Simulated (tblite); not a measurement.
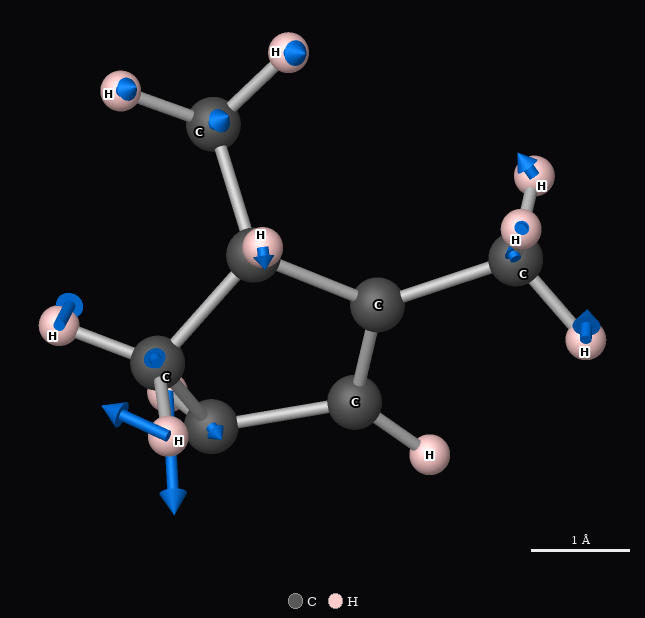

This is a relaxation of C7H11 (multiplicity 2). The starting structure is drawn; blue arrows show the displacements, at their true length. The two geometries are superimposed by the best rigid fit.

Style: ball-and-stick. Shown at a tilt.

These are results of tblite, GFN2-xTB geometry optimisation, gas phase, not measurements. 

Q: Which element moves most?

A: Hydrogen: up to 1.35 Å, against 0.31 Å for carbon.

Q: What did the optimiser do to the structure, and how much energy did it gain?

A: The atom that moves furthest after the best rigid fit is an H atom (1.35 Å). By element the largest moves are H 1.35 Å, C 0.31 Å. Some distances before and after: C–C 1.493 → 1.374 Å, C–C 1.331 → 1.381 Å, C–H 1.134 → 1.091 Å, C–C 1.491 → 1.532 Å. Bond angles that change, for instance: C–C–H 114.1° → 126.6°, C–C–H 114.6° → 123.0°, C–C–C 103.3° → 110.3°. After 92 geometry steps the energy has fallen by 113.7 kJ/mol. The run took 0.44 s on 1 thread of Arm Neoverse V2, with other jobs on the host.
